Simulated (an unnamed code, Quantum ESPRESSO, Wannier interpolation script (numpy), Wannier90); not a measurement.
# 2H MnSeTe monolayer: Hall conductivities by two programs, part 2 of 3

The same cell of 2H MnSeTe monolayer goes through two programs. Which numbers are robust?

unnamed code, and Quantum ESPRESSO with Wannier90; PBE, plane waves, spinors with spin–orbit coupling; Wannier interpolation.

So far. Step 5 (Topological invariants): The lowest 47 bands and the next ones touch, or come too close for this mesh to tell, so no index of the whole zone is read. Step 6 (Overlaps and projections): The run wrote the overlaps, projections and energies for the next step.

### Step 7. Interpolation on dense meshes

Level of this step: Wannier interpolation of PBE plane-wave DFT on spinors with spin-orbit coupling, norm-conserving fully relativistic potentials; rigid bands, intrinsic parts; majority spin along the axis (Wannier interpolation script (numpy)).

Now the model is summed over the zone. Several meshes show the convergence; the finer ones use the symmetry of the state to skip equivalent points.

A script picks the subspace from the projections, lowers the spread by a short descent, and takes spin and orbital operators from the orthonormalised projections. Pairs of states closer than 0.02 eV are damped in the spin and orbital sums (the key broadening serves the optics alone). Meshes are rounded to multiples of the Wannier mesh, and the results are averaged over the point group, which imposes its zeros and equalities. The tops of the windows are set anew from the energies on the Wannier mesh. The cell holds 16.5 Å along the normal, vacuum included. Logs give S/cm of that cell; tables and results give the sheet's conductance, and components with a current or field along the normal have no meaning. The axis is that of the majority spin, which the programs print as a positive magnetization.

File berry.in:

```
seed = w
model = projections
fermi_energy = 1.56686
temperature = 300
threads = 4
electrons = 19
moments = 0.000 0.000 2.760  -0.000 0.000 -0.048  -0.000 -0.000 -0.095
meshes = 55 55 1  115 115 1  175 175 1
reduce_mesh = true
outer_window = -12.86 11.77
frozen_window = -12.86 4.57
subspace_iterations = 15
spread_steps = 150
start = atomic
broadening = 0.05
plane = -0.5 -0.5 -0.0  1 0 0  0 1 0
plane_points = 61
node_window = 0.2
node_mesh = 14
tight_binding_limit = true
bands_file = bands.tsv
path = 0 0 0  0.5 0 0  0.33333333 0.33333333 0  0 0 0
check_window = 1.5
```

Started as:

```sh
$ python berry.py berry.in
```

Log:

```text
Wannier interpolation of Berry-phase quantities

 bands 78, functions 28, k-points 25 (5 5 1), neighbours 8
 states in the outer window: 44 to 49; frozen: 26 to 26
 subspace: Omega_I = 34.7623 A^2 after 15 iterations; least singular value of the projections 3.11e-01; spread descent 150 steps; share on the trial orbitals 0.9774
 total spread 42.9156 A^2
   n      centre (A)                     spread (A^2)
   1    0.0009    0.0028    8.0028     3.9260
   2    0.0013    0.0049    7.7147     4.1291
   3    0.0002    0.0019    8.3586     0.6961
   4   -0.0002    0.0074    8.3660     1.1790
   5   -0.0002   -0.0058    8.3364     0.6800
   6   -0.0001   -0.0102    8.3244     0.8724
[...]
sums are averaged over 6 operations of the point group (3 with time reversal)
 Fermi level of the model for 19 electrons at 300 K: 1.6066 eV (+40 meV from the typed one)

 bands on the path within 1.5 eV of the Fermi level: miss against the run's own, r.m.s. 17.2 meV, largest 78 meV (655 levels)
 model ready after 3 s

 anomalous Hall conductivity at the Fermi level (S/cm)
   mesh            T = 0: yz          zx          xy    |  T: yz          zx          xy       seconds   points summed
   55   55    1          0.0         0.0        60.8  |         0.0         0.0       -26.3       0.8      3025
  115  115    1          0.0         0.0       -28.0  |         0.0         0.0       -34.3       0.7      2500
  175  175    1          0.0         0.0       -13.6  |         0.0         0.0       -43.3       1.5      5550
 mesh 55 55 1: spin Hall z:xy x:yz y:zx      -2.8       1.4       4.7; orbital     398.1     -60.9     -79.4; Nernst   0.000   0.000   1.889
 mesh 115 115 1: spin Hall z:xy x:yz y:zx       2.8       1.4       6.0; orbital     394.5     -60.8     -86.3; Nernst   0.000   0.000   1.541
 mesh 175 175 1: spin Hall z:xy x:yz y:zx       4.6       1.4       5.9; orbital     397.7     -60.8     -89.4; Nernst   0.000   0.000   1.655
 without the off-diagonal position elements, mesh 115 115 1, at T:         0.0         0.0       -38.5
 largest part removed by the averaging on the shifted mesh 55 55 1 (noise of model and mesh): ahc 0, shc 9, ohc 32

 at the Fermi level, T = 300 K: states below 19.000, density of states 2.661 /eV a cell
 anomalous Nernst conductivity yz zx xy (A/(m K)):     0.000     0.000     1.655
 plasma energies xx yy zz (eV):    2.238    2.238    0.000
 spin moment of the model (muB):    0.000    0.000    2.671
 orbital moment about the atoms (muB):   0.0000   0.0000   0.0446
 spin Hall conductivity ((hbar/e) S/cm); rows current, columns field
   x       -26.0        0.0        0.0
             0.0       26.0        1.4
             0.0       -5.9        0.0
   y         0.0       26.0       -1.4
            26.0        0.0        0.0
             5.9        0.0        0.0
   z         0.0        4.6        0.0
            -4.6        0.0        0.0
             0.0        0.0        0.0
 orbital (atom-centred) Hall conductivity ((hbar/e) S/cm); rows current, columns field
   x       369.8        0.0        0.0
             0.0     -369.8      -60.8
             0.0       89.4        0.0
   y         0.0     -369.8       60.8
          -369.8        0.0        0.0
           -89.4        0.0        0.0
   z         0.0      397.7        0.0
          -397.7        0.0        0.0
             0.0        0.0        0.0
 Berry curvature dipole D_ab:   0.0000  -0.0050   0.0000   0.0050   0.0000   0.0000   0.0000   0.0000   0.0000

[...]
curvature map on 61 x 61 points: largest |Omega| x y z (A^2)        9.9        9.9      701.0

 touching points of neighbouring bands within 0.2 eV: 0 found (0 s; the search isn't exhaustive)
    k (fractional)              lower band  E-EF (eV)  Chern number

 done after 7 s
```

Elapsed: 7.6 s, on 4 threads of Intel Xeon 6975P-C (Granite Rapids), shared host; peak memory 0.15 GiB; 18 s of CPU time.

Counting electrons on the dense mesh moves the Fermi energy by +40 meV from the typed one; the mesh and smearing of the self-consistent run and the miss of the model all enter. All sums of the script use the moved value.

The model follows the run's bands within 1.5 eV of the Fermi energy to 17 meV r.m.s. and 78 meV at worst, inside the 50 and 400 meV that were set as limits.

On the meshes from coarse to fine the Hall conductance at 300 K reads -0.112, -0.146 and -0.184 e²/h. The last step changes it by about 21 %, so the sum is not converged.

On the meshes from coarse to fine the spin Hall component z:xy at 300 K reads -0.012, 0.012 and 0.020 (hbar/e) e²/h. The value is small, and the last step changes it by about 0.008.

T = 300 K, mesh [175, 175, 1]. Table of anomalous Hall conductivity, xy by shift of the Fermi energy, zero at the neutral filling:

```tsv
shift of the Fermi energy (eV)	anomalous Hall conductivity, xy (e²/h)
-1.50	0.236
-1.25	0.047
-1.00	0.559
-0.75	0.12
-0.50	-0.028
-0.25	0.004
0.00	-0.184
0.25	-0.594
0.50	-0.375
0.75	-0.635
1.00	-0.5
1.25	0.162
1.50	-0.267
```

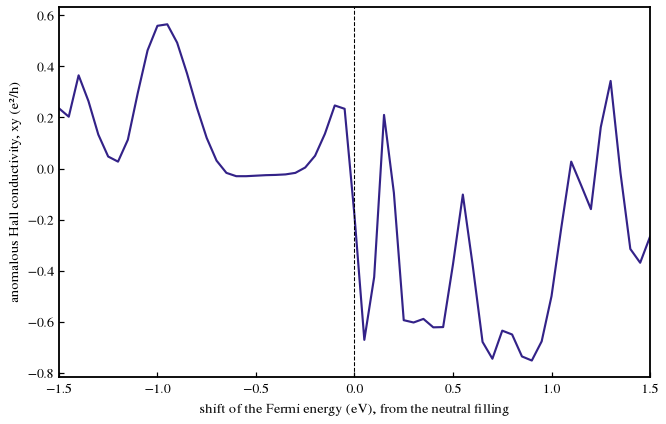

Anomalous Hall conductivity, xy against shift of the Fermi energy.

T = 300 K, mesh [175, 175, 1]. Spin Hall conductivity, z:xy against shift of the Fermi energy, zero at the neutral filling:

```tsv
shift of the Fermi energy (eV)	spin Hall conductivity, z:xy ((hbar/e) e²/h)
-1.4	-0.191
-1.2	0.656
-1.0	0.362
-0.8	0.153
-0.6	0.0390
-0.4	0.031
-0.2	-0.008
0.0	0.0200
0.2	0.266
0.4	0.304
0.6	0.255
0.8	0.355
1.0	0.253
1.2	0.283
1.4	0.492
```

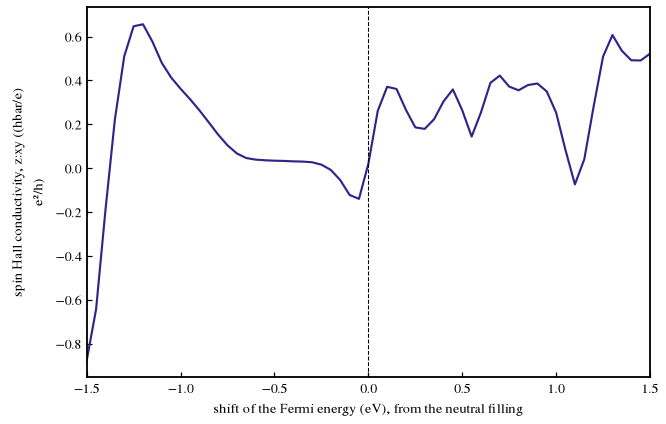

Spin Hall conductivity, z:xy against shift of the Fermi energy.

### Step 8. Self-consistent run, Quantum ESPRESSO

The second program starts from the same cell and the same pattern of moments (typed as fractions of the valence charge, somewhat larger).

Starting order: parallel moments, majority spin along (0.00, 0.00, 1.00).

File scf.in:

```
&control
  calculation = 'scf', prefix = 'w', outdir = './tmp', pseudo_dir = './pseudo'
/
&system
  ibrav = 0, nat = 3, ntyp = 3
  ecutwfc = 82
  occupations = 'smearing', smearing = 'fd', degauss = 0.003675
  nbnd = 59
  noncolin = .true., lspinorb = .true.
  starting_magnetization(1) = 0.400, angle1(1) = 0.0000, angle2(1) = 0.0000
/
&electrons
  conv_thr = 1e-09, mixing_beta = 0.4, mixing_mode = 'plain', electron_maxstep = 100
/
CELL_PARAMETERS angstrom
 3.50031242 -0.00000000 0.00000000
 -1.75015621 3.03135948 0.00000000
 0.00000000 0.00000000 16.47000000
ATOMIC_SPECIES
 Mn 1.0 Mn.upf
 Se 1.0 Se.upf
 Te 1.0 Te.upf
ATOMIC_POSITIONS crystal
 Mn -0.00000000 -0.00000000 0.50727205
 Se 0.33333333 0.66666667 0.59200292
 Te 0.33333333 0.66666667 0.40072502
K_POINTS automatic
 7 7 1 0 0 0
```

Started as:

```sh
$ OMP_NUM_THREADS=1 mpirun -n 4 pw.x -nk 4 -in scf.in > scf.out
```

Log:

```text
[excerpt: banner, timings and solver notes left out]
Program PWSCF v.7.5 starts
     bravais-lattice index     =            0
     lattice parameter (alat)  =       6.6146  a.u.
     unit-cell volume          =    1179.3276 (a.u.)^3
     number of atoms/cell      =            3
     number of atomic types    =            3
     number of electrons       =        47.00
     number of Kohn-Sham states=           59
[...]
Called by *egterg:
     Called by h_psi:
     General routines
     Parallel routines
=------------------------------------------------------------------------------=
   JOB DONE.
=------------------------------------------------------------------------------=
=------------------------------------------------------------------------------=
   JOB DONE.
=------------------------------------------------------------------------------=
[key lines of the parts left out:]
total magnetization       =    -0.00     0.00     2.76 Bohr mag/cell
!    total energy              =    -669.90426402 Ry
the Fermi energy is     1.5651 ev
convergence has been achieved in  15 iterations
```

This step gave:

| Quantity | Value |
| --- | --- |
| Fermi energy | 1.565 eV |
| magnetization | 0, 0, 2.76 μB |
| absolute magnetization | 3.48 μB |

The run ends ferromagnetic, in the typed pattern.

### Step 9. States on the Wannier mesh

This interface needs every point of a uniform mesh, without symmetry, and many empty states for the outer window.

File nscf.in:

```
&control
  calculation = 'nscf', prefix = 'w', outdir = './tmp', pseudo_dir = './pseudo', verbosity = 'low'
/
&system
  ibrav = 0, nat = 3, ntyp = 3
  ecutwfc = 82
  occupations = 'smearing', smearing = 'fd', degauss = 0.003675
  nbnd = 122
  noncolin = .true., lspinorb = .true.
  starting_magnetization(1) = 0.400, angle1(1) = 0.0000, angle2(1) = 0.0000
  nosym = .true., noinv = .true.
/
&electrons
  conv_thr = 1e-09, mixing_beta = 0.4, mixing_mode = 'plain', electron_maxstep = 100, diago_full_acc = .true.
/
CELL_PARAMETERS angstrom
 3.50031242 -0.00000000 0.00000000
 -1.75015621 3.03135948 0.00000000
 0.00000000 0.00000000 16.47000000
ATOMIC_SPECIES
 Mn 1.0 Mn.upf
 Se 1.0 Se.upf
 Te 1.0 Te.upf
ATOMIC_POSITIONS crystal
 Mn -0.00000000 -0.00000000 0.50727205
 Se 0.33333333 0.66666667 0.59200292
 Te 0.33333333 0.66666667 0.40072502
K_POINTS crystal
25
 0.0000000000 0.0000000000 0.0000000000 0.04000000
 0.0000000000 0.2000000000 0.0000000000 0.04000000
 0.0000000000 0.4000000000 0.0000000000 0.04000000
 ... (the rest of the uniform mesh)
```

Started as:

```sh
$ OMP_NUM_THREADS=1 mpirun -n 4 pw.x -nk 4 -in nscf.in > nscf.out
```

Log:

```text
[excerpt: banner, timings and solver notes left out]
[banner, memory and clock lines left out]
     bravais-lattice index     =            0
     lattice parameter (alat)  =       6.6146  a.u.
     unit-cell volume          =    1179.3276 (a.u.)^3
     number of atoms/cell      =            3
     number of atomic types    =            3
     number of electrons       =        47.00
     number of Kohn-Sham states=          122
     kinetic-energy cutoff     =      82.0000  Ry
     charge density cutoff     =     328.0000  Ry
[...]
15.3899  15.4349  15.5962  15.6446  15.6810  15.7598  16.1393  16.1540
    17.0602  17.2142  17.3861  17.5086  17.9589  18.0100  18.0468  18.2308
    18.6597  18.6639  18.7752  18.8488  18.9061  19.0221  19.1924  19.1983
    20.4682  20.5085  20.9176  20.9996  21.4272  21.5509  21.6396  21.6792
    21.9096  21.9800
     the Fermi energy is     1.6074 ev
     (compare with:     1.5651 eV, computed in scf)
     XML data file, pseudopotentials, collected wavefunctions
```

### Step 10. Overlaps, projections and spin matrices

Overlaps between neighbouring points give spreads and the position operator; the spin matrices serve the spin current.

File pw2wan.in:

```
&inputpp
  outdir = './tmp', prefix = 'w', seedname = 'w'
  write_mmn = .true., write_amn = .true., write_spn = .true., spn_formatted = .true.
/
```

Started as:

```sh
$ OMP_NUM_THREADS=1 mpirun -n 4 pw2wannier90.x -in pw2wan.in > pw2wannier90.out
```

Log:

```text
[excerpt: banner, timings and solver notes left out]
[banner, memory and clock lines left out]
     Reading nscf_save data
     ./tmp/w.save/
     IMPORTANT: XC functional enforced from input :
     Exchange-correlation= PBE
                           (   1   4   3   4   0   0   0)
     Any further DFT definition will be discarded
     Please, verify this is what you really want
     Reading collected, re-writing distributed wavefunctions
      Spin CASE ( non-collinear )
  Wannier mode is: standalone
  -----------------
  *** Reading nnkp
  -----------------
[...]
0.000000    0.000000    2.386855  2  1  1    1.000000
[... cut ...]
  *** Compute  A projections
  Number of local k points =       25
  AMN calculated
  ---------------
  *** Compute  M
  ---------------
  Number of local k points =       25
  MMN calculated
  ------------------
  *** Compute  Spin
  ------------------
  Number of local k points =       25
  SPIN calculated
  *** Orbital terms are not computed
  *** SHC terms are not computed
  ----------------
  *** Write bands
  ----------------
  *** Plot info is not printed
  *** Parity info is not printed
  ------------
  *** Stop pp
  ------------
     Internal routines:
     Internal routines:
```

### Step 11. Wannier90

The subspace is chosen for smoothness across the zone with the frozen states kept; with no localisation steps the functions are the projections of the trial orbitals on that subspace.

File w.win:

```
num_wann = 28
num_bands = 94
exclude_bands = 1-28
dis_win_max = 20.93
dis_froz_max = 4.57
dis_num_iter = 100
dis_conv_tol = 1e-7
dis_mix_ratio = 0.8
num_iter = 0
conv_tol = 1e-6
conv_window = 4
num_print_cycles = 50
guiding_centres = true
spinors = true
spn_formatted = true
write_u_matrices = true
begin projections
f=-0.000000,-0.000000,0.507272:s;d
f=0.333333,0.666667,0.592003:s;p
f=0.333333,0.666667,0.400725:s;p
end projections
begin unit_cell_cart
ang
 3.50031242 -0.00000000 0.00000000
 -1.75015621 3.03135948 0.00000000
 0.00000000 0.00000000 16.47000000
end unit_cell_cart
begin atoms_frac
Mn -0.00000000 -0.00000000 0.50727205
Se 0.33333333 0.66666667 0.59200292
Te 0.33333333 0.66666667 0.40072502
end atoms_frac
mp_grid = 5 5 1
begin kpoints
 0.0000000000 0.0000000000 0.0000000000
 0.0000000000 0.2000000000 0.0000000000
 0.0000000000 0.4000000000 0.0000000000
 ... (the rest of the uniform mesh)
end kpoints
```

Started as:

```sh
$ OMP_NUM_THREADS=1 mpirun -n 4 wannier90.x w > wannier90.out
```

Log:

```text
[excerpt: banners, tables of k-points and intermediate centres left out]
                                    SYSTEM
                                    ------
                              Lattice Vectors (Ang)
                    a_1     3.500312  -0.000000   0.000000
                    a_2    -1.750156   3.031359   0.000000
                    a_3     0.000000   0.000000  16.470000
                   Unit Cell Volume:     174.75832  (Ang^3)
                        Reciprocal-Space Vectors (Ang^-1)
                    b_1     1.795036   1.036364  -0.000000
[...]
 All done: wannier90 exiting
```

Wannier90's subspace iteration was stopped at its cap, which is common practice; the check of the interpolation is the first test of the model.

Numbers from this step:

- gauge-invariant spread: 30.09 Å²
- diagonal spread: 0.06912 Å²
- off-diagonal spread: 14.04 Å²
- total spread: 44.20 Å²

Interpolated by postw90 (geninterp) along a path through the zone, the model misses the run's bands near the Fermi energy by 15 meV r.m.s. (68 meV at most).

(Continued in part 3 of 3.)

[Logs and program files are shortened in this print: banners, set-up blocks, solver, clock and traceback lines can be left out without a mark of their own.]

[Logs are printed without paths, hosts, clocks, repeated set-up lines and the standing remarks that a program may print on its own settings, such as how far it seeks lower states.]

[Hosts, paths, dates, database ids (printed as entryN), source tags and the programs' standing remarks are cut or masked in the printed files.]

[Where a cell is said to come from a database of computed structures, the database is the Materials Project.]

[Lattice constants of own cells that a recipe calls measured were typed without a cited source.]
